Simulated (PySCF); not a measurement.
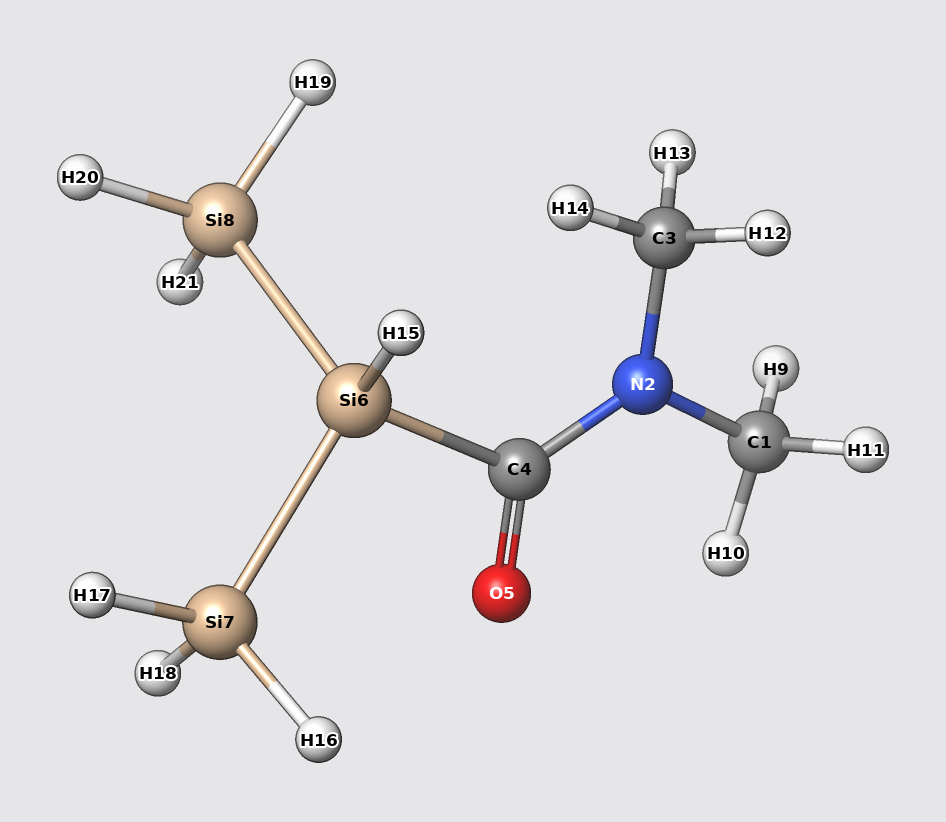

Computed geometry: PBE0-D3(BJ)/def2-SVP optimisation. No frequency run is at hand to confirm it as a minimum. Level of theory: delta-SCF UKS SCAN, pcX-2 on the ionised atom, pcseg-1 elsewhere, spin-free X2C (PySCF 2.14.0).

Give the core-electron binding energies (to vacuum; p and d levels without spin–orbit splitting) of C1 1s, N2 1s, C4 1s, O5 1s, Si6 1s, Si6 2p, Si7 1s, Si7 2p.

| atom | level | binding energy (eV) |
| --- | --- | --- |
| C1 | 1s | 291.6 |
| N2 | 1s | 405.6 |
| C4 | 1s | 292.6 |
| O5 | 1s | 536.4 |
| Si6 | 1s | 1845.7 |
| Si6 | 2p | 106.2 |
| Si7 | 1s | 1845.9 |
| Si7 | 2p | 106.4 |

The PySCF run behind this (21 atoms in its input) needed 6 min of wall time on one thread of Arm Neoverse N1, with a peak memory of 0.84 GiB. The host was shared with other jobs, which can slow a run.
